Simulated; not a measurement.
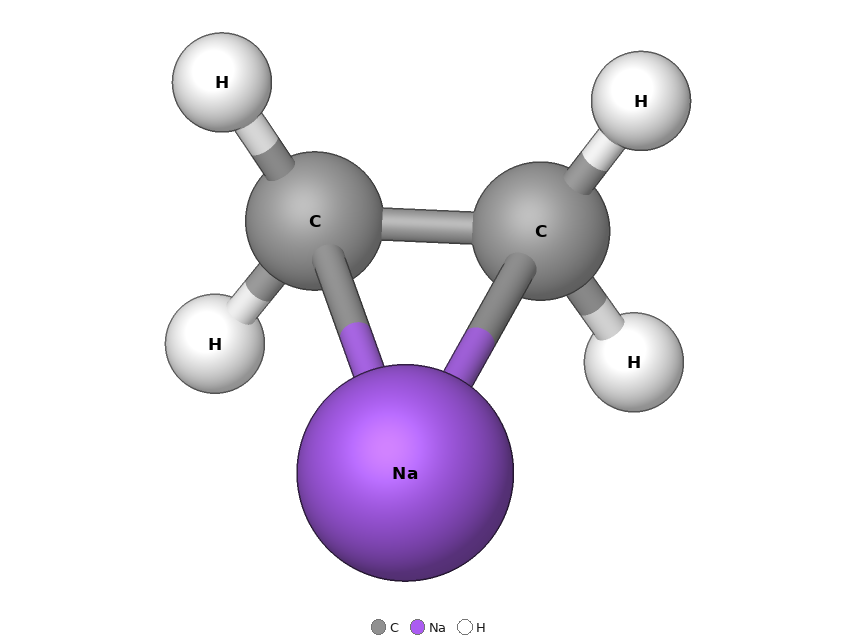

State: charge +1, singlet. The computed structure is the end point of a PBE-D4/def2-SVP optimisation. No frequency run is at hand to confirm it as a minimum. Level of theory: RKS PBE-D4/def2-SVP.

What does the calculation give?

The species is C₂H₄Na⁺.
- dispersion correction: −7.1 kJ/mol

The run behind this (7 atoms in its input) took 11 s (wall time) on 2 threads of AMD EPYC 9R45. The host was shared with other jobs. The program was a development build.
